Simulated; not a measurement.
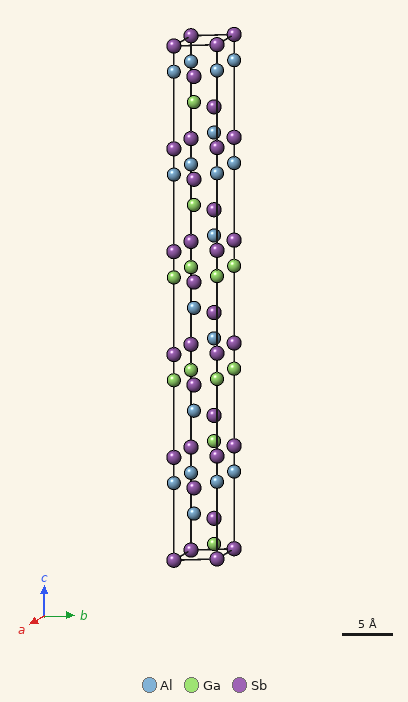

Fig. 1: The input geometry (spheres-only view of the cell 3 times as large as that of the calculation, set on its symmetry axes, seen slightly off an axis). An atom can appear more than once, as a periodic image.

# Single-point calculation of Al$_{3}$Ga$_{2}$Sb$_{5}$

System: Al$_{3}$Ga$_{2}$Sb$_{5}$ (10 atoms in the cell).
Method: DFT PBE, scalar-relativistic, plane waves, PAW, no spin polarisation.

The structure was made by a generator, so it may or may not be a known phase.

### Input file
```yaml
crystal:
  lattice:
    - [2.1997433, 1.2700224, 17.9548759]
    - [-2.1997433, 1.2700224, 17.9548759]
    - [0.0, -2.5400448, 17.9548759]
  atoms:
    - { symbol: Al, position: [0.050074, 0.050074, 0.050074] }
    - { symbol: Al, position: [0.84997, 0.84997, 0.84997] }
    - { symbol: Al, position: [0.250117, 0.250117, 0.250117] }
    - { symbol: Ga, position: [0.449941, 0.449941, 0.449941] }
    - { symbol: Ga, position: [0.649986, 0.649986, 0.649986] }
    - { symbol: Sb, position: [0.999992, 0.999992, 0.999992] }
    - { symbol: Sb, position: [0.399973, 0.399973, 0.399973] }
    - { symbol: Sb, position: [0.799928, 0.799928, 0.799928] }
    - { symbol: Sb, position: [0.199991, 0.199991, 0.199991] }
    - { symbol: Sb, position: [0.600028, 0.600028, 0.600028] }
basis:
  ecutwfc: 420
kpoints:
  mp_grid: { grid: [6, 6, 6] }
hamiltonian:
  xc: pbe
scf:
  occupations: { method: gaussian, width: 0.1 }
  lower_state_search: "off"
output:
  forces: true
  stress: true
  eigenvalues: true
```

Launch command:
```bash
dft run input.yaml --threads 4 --pin off --max-ram 8192MiB --backend cpu --events-out ev --progress --plain --runs-dir out
```

### Output
```
basis.fft_grid_basis auto: the FFT boxes are laid along the combinations [[1, 0, -1], [0, 1, -1], [0, 0, 1]] of the cell's own vectors, 4.399, 4.399 and 18.134 Å long. The dense box has 30×30×125 points. Along the cell's own vectors, as sized, it would have 125×125×125, 17.36 times as many. Of the 6 symmetry operations that the crystal satisfies within crystal.symmetry.tolerance (time reversal apart; of a slab, those that keep its plane) the dense box along the cell's own vectors carries 6, and the one as laid loses 4 of those. basis.fft_grid_basis: typed keeps the cell's own vectors: state it where this run's energies or levels are differenced outside the engine with another run's, or held beside a run that keeps those vectors.
Engine: dft, x86_64-unknown-linux-gnu
Pseudopotentials: kind: paw
Pseudopotential: Al, paw, valence charge 3, recommended cutoff 420 eV (normal), Al.paw
Pseudopotential: Ga, paw, valence charge 13, recommended cutoff 420 eV (normal), Ga.paw
Pseudopotential: Sb, paw, valence charge 15, recommended cutoff 420 eV (normal), Sb.paw
Functional definition: PBE
  parameter kappa = 0.804
  parameter beta = 0.06672455060314922
  exchange = pbe_x(kappa = kappa, mu = beta*pi^2/3)
  correlation = pbe_c(beta = beta)
Crystal: 10 atoms, lattice volume = 300.966 Å³
Basis set: ecut = 420 eV, 5935 PW (Γ), FFT grids on a1−a3, a2−a3, a3, exchange–correlation on 60×60×250 points (8 copies of the dense FFT grid, shifted against one another)
Bands: 66, of which v1, the nominal top of the filled ones, is band 55 counted from 1 (54 counted from 0)
Symmetry: 6 space group operations
Space group: R3m (ITA 160), of the structure as read, at distance tolerance 6.7e-5 Å
k-points: 32 of 216 (time reversal used)
Non-local potential: Al, projectors of the file, l = 0: 2, l = 1: 2, l = 2: 1
Non-local potential: Ga, projectors of the file, l = 0: 2, l = 1: 2, l = 2: 3, l = 3: 1
Non-local potential: Sb, projectors of the file, l = 0: 2, l = 1: 2, l = 2: 2, l = 3: 2
PAW form: soft (Blöchl's): semilocal exchange-correlation on the pseudo side does not see the compensation charge
PAW one-centre angular grid: Al, 110 points (default); XC on 64 Gauss nodes
PAW one-centre angular grid: Ga, 590 points (default); XC on 64 Gauss nodes
PAW one-centre angular grid: Sb, 590 points (default); XC on 64 Gauss nodes
Initial density: superposition of atomic densities (neutral atoms: chi_scale 0, normalization atom), corrected by the library's trained network
Initial wavefunctions: pseudopotential atomic-orbital guess
Functional: x = pbe(κ = 0.804, μ = 0.2195149727645171), c = pbe(β = 0.06672455060314922)
SCF iter   1: F=—  HF=-41602.629857 eV  |F-HF|=—  |Δ(HF+E_count)|=         —  Δρ=1.54e-3  dr2=1.64e-2  ethr=1.77e-3  ⟨swp⟩=6.9  Hψ=8205  notcnv=0
preconditioner: auto → Resta (q_TF=auto, 2.307 Å⁻¹)  ε∞=3.4  [insulator: Δε(μ)=0.280 eV  Ē_g=10.781 eV  σ=0.100 eV  W_gap=0.94  n_scr=66 (ndim 8)  ℏωp=16.6 eV  f_vac=0.048  D(μ)=0.03/eV (n_scr^D=0)  ε∞_Penn≈3.4]
SCF iter   2: F=—  HF=-41602.623002 eV  |F-HF|=—  |Δ(HF+E_count)|=   6.86e-3  Δρ=9.20e-4  dr2=5.26e-3  ethr=1.49e-5  ⟨swp⟩=2.0  Hψ=3878  notcnv=0
SCF iter   3: F=—  HF=-41602.622686 eV  |F-HF|=—  |Δ(HF+E_count)|=   3.16e-4  Δρ=4.28e-4  dr2=1.11e-3  ethr=4.78e-6  ⟨swp⟩=2.0  Hψ=2917  notcnv=0
automatic band count: iteration 3 solves 64 bands in place of 66: the levels show a gap, and the empty bands left out lie too high to hold charge; the band table lists the bands solved (type scf.n_extra_bands for more)
SCF iter   4: F=—  HF=-41602.622788 eV  |F-HF|=—  |Δ(HF+E_count)|=   1.02e-4  Δρ=1.77e-4  dr2=1.55e-4  ethr=1.01e-6  ⟨swp⟩=2.0  Hψ=2917  notcnv=0
SCF iter   5: F=—  HF=-41602.622839 eV  |F-HF|=—  |Δ(HF+E_count)|=   5.16e-5  Δρ=7.84e-5  dr2=3.71e-5  ethr=1.41e-7  ⟨swp⟩=2.0  Hψ=3365  notcnv=0
SCF iter   6: F=—  HF=-41602.623027 eV  |F-HF|=—  |Δ(HF+E_count)|=   1.88e-4  Δρ=2.26e-5  dr2=2.67e-6  ethr=3.37e-8  ⟨swp⟩=2.0  Hψ=2922  notcnv=0
SCF iter   7: F=—  HF=-41602.623033 eV  |F-HF|=—  |Δ(HF+E_count)|=   5.78e-6  Δρ=1.63e-5  dr2=1.40e-6  ethr=2.43e-9  ⟨swp⟩=2.0  Hψ=2918  notcnv=0
SCF iter   8: F=-41602.623033 eV  HF=-41602.623033 eV  |F-HF|=1.04e-7  |Δ(HF+E_count)|=   2.78e-7  Δρ=3.56e-6  dr2=6.21e-8  ethr=9.09e-11  ⟨swp⟩=8.7  Hψ=8928  notcnv=0
SCF 1 converged in 8 iterations: F = -41602.623033 eV  dr2 = 6.21e-8
  greatest PAW one-centre occupation: 0.995 electrons in one spin orbital (limit 2), on the Sb atom at site 5 (counted from 0), in its partial waves of l = 2
SCF converged after 8 iterations
Free energy (F): -41602.623033 eV
Harris-Foulkes:  -41602.623033 eV  (|F-HF|=1.04e-7)
Internal energy: -41602.622884 eV  (E = F + TS)
E sigma→0 (E₀):  -41602.622959 eV
Entropy (-TS):   -0.000149 eV (-0.015 meV/atom)
Fermi energy:    6.486126 eV
--- Per-component energies (eV) ---
  E_band       = -1197.488243
  E_kinetic    = 1330.639524
  E_local      = -15033.640364  (includes V_loc(G=0)·N_el)
  E_nonlocal   = 2696.551012
  E_hartree    = 6903.110402
  E_xc         = -944.776504
  E_vxc        = -677.917033  (∫ρ·V_xc dr)
  E_paw        = -28263.828159  (= ΣΔE_a)
  E_vpaw       = -3319.334387  (= ΣTr[D̂ρ^β])
  E_aug_tail   = -0.000250  (compensation charges beyond the density's cutoff)
  E_ewald      = -8290.678545
  E_smearing   = -0.000149  (= −TS)
  E_closure    = 0.000000  (closes the sum)
  Σ components = -41602.623033   (vs F -41602.623033, Δ=0.00e0)
--- Forces (eV/Å), atoms counted from 1 ---
  atom   1  Al     0.00000000     0.00000000     0.00297761
  atom   2  Al     0.00000000     0.00000000     0.00274759
  atom   3  Al     0.00000000     0.00000000     0.00387783
  atom   4  Ga     0.00000000     0.00000000     0.00650247
  atom   5  Ga     0.00000000     0.00000000     0.00732694
  atom   6  Sb     0.00000000    -0.00000000    -0.00131513
  atom   7  Sb     0.00000000    -0.00000000    -0.00842033
  atom   8  Sb     0.00000000    -0.00000000    -0.00034993
  atom   9  Sb     0.00000000    -0.00000000    -0.00544730
  atom  10  Sb     0.00000000    -0.00000000    -0.00790542
  max |Σ_I F_I| component: 5.66e-6 eV/Å
--- Stress (GPa, compression-positive) ---
        0.038682       0.000000       0.000000
        0.000000       0.038682      -0.000000
        0.000000      -0.000000      -0.080801
  P = ⅓ Tr σ = -0.0011 GPa (-0.011 kbar)
--- Band table (eV; the first three rows and the last of 32) ---
  k-point 0: bands = ["-22.1264", "-22.1264", "-22.1233", "-22.1233", "-22.1127", "-22.1099", "-22.1025", "-22.1025", "-22.0997", "-22.0997", "-22.0327", "-22.0312", "-22.0184", "-22.0184", "-22.0172", "-22.0172", "-22.0001", "-22.0001", "-21.9991", "-21.9991", "-21.9896", "-21.9853", "-21.9853", "-21.9697", "-21.9697", "-8.4437", "-8.4401", "-8.4251", "-8.4251", "-8.4215", "-8.4215", "-8.3901", "-8.3901", "-8.3866", "-8.3866", "-4.4669", "-4.1958", "-3.9964", "-3.2772", "-3.2351", "1.0360", "1.1627", "3.3318", "3.7012", "5.3914", "5.3914", "5.4264", "5.4264", "5.8071", "5.8071", "5.9702", "5.9702", "6.2952", "6.3198", "6.3198", "6.6054", "7.0967", "7.5279", "7.6958", "7.9524", "9.2773", "9.2785", "9.2785", "9.8119"]
  k-point 1: bands = ["-22.1265", "-22.1255", "-22.1234", "-22.1225", "-22.1122", "-22.1094", "-22.1027", "-22.1024", "-22.0999", "-22.0996", "-22.0321", "-22.0307", "-22.0187", "-22.0182", "-22.0175", "-22.0170", "-22.0002", "-21.9993", "-21.9992", "-21.9984", "-21.9891", "-21.9855", "-21.9847", "-21.9699", "-21.9694", "-8.4443", "-8.4407", "-8.4266", "-8.4230", "-8.4223", "-8.4187", "-8.3914", "-8.3900", "-8.3878", "-8.3864", "-4.2400", "-3.9806", "-3.7811", "-3.1212", "-3.0285", "1.0079", "1.2286", "2.8853", "3.2523", "3.9258", "4.1670", "4.2964", "4.8192", "4.9117", "5.0678", "5.1271", "5.3087", "5.8125", "5.9148", "5.9674", "7.9104", "8.0685", "8.4056", "8.5169", "8.5811", "9.2255", "9.3335", "9.8417", "9.9006"]
  k-point 2: bands = ["-22.1268", "-22.1238", "-22.1237", "-22.1208", "-22.1111", "-22.1083", "-22.1032", "-22.1023", "-22.1004", "-22.0995", "-22.0311", "-22.0297", "-22.0193", "-22.0181", "-22.0180", "-22.0168", "-22.0002", "-21.9992", "-21.9977", "-21.9967", "-21.9884", "-21.9855", "-21.9837", "-21.9702", "-21.9686", "-8.4488", "-8.4452", "-8.4262", "-8.4227", "-8.4172", "-8.4136", "-8.3938", "-8.3903", "-8.3890", "-8.3855", "-3.6197", "-3.4379", "-3.1904", "-2.7853", "-2.5694", "0.6050", "0.8613", "1.5449", "1.8505", "2.2705", "3.1822", "3.4004", "4.3664", "4.4562", "4.4610", "4.9187", "4.9285", "5.0384", "5.1341", "5.5530", "7.4155", "7.7223", "7.9189", "8.2497", "8.4414", "8.5752", "9.5391", "9.6177", "10.0761"]
  k-point 31: bands = ["-22.1264", "-22.1264", "-22.1233", "-22.1233", "-22.1127", "-22.1099", "-22.1025", "-22.1025", "-22.0997", "-22.0997", "-22.0327", "-22.0312", "-22.0184", "-22.0184", "-22.0172", "-22.0172", "-22.0001", "-22.0001", "-21.9991", "-21.9991", "-21.9896", "-21.9853", "-21.9853", "-21.9697", "-21.9697", "-8.4437", "-8.4401", "-8.4251", "-8.4251", "-8.4215", "-8.4215", "-8.3901", "-8.3901", "-8.3866", "-8.3866", "-4.4074", "-4.3459", "-3.7484", "-3.6090", "-3.0535", "0.6952", "1.9388", "2.3247", "4.9613", "5.1176", "5.3448", "5.3448", "5.5501", "5.5501", "5.6434", "5.6434", "6.1533", "6.1533", "6.2203", "6.2203", "6.9567", "7.0909", "7.6342", "7.8380", "7.9713", "9.4607", "9.4607", "9.4885", "9.4885"]
```

### Key numbers

- outcome: converged
- space group (tolerance 0.01 Å): R3m (160)
- electrons treated: 110
- free energy: −41602.6230 eV
- Fermi energy: 6.486 eV
- gap on the k-point mesh: 0.29 eV
- pressure: 0.00 GPa
- largest force (length of the vector): 0.008 eV/Å
- hardware: 4 threads of AMD EPYC (Zen 3), 176 GiB of memory available, shared host
- wall time: 22 s (CPU time 84 s)
- peak memory: 0.98 GiB
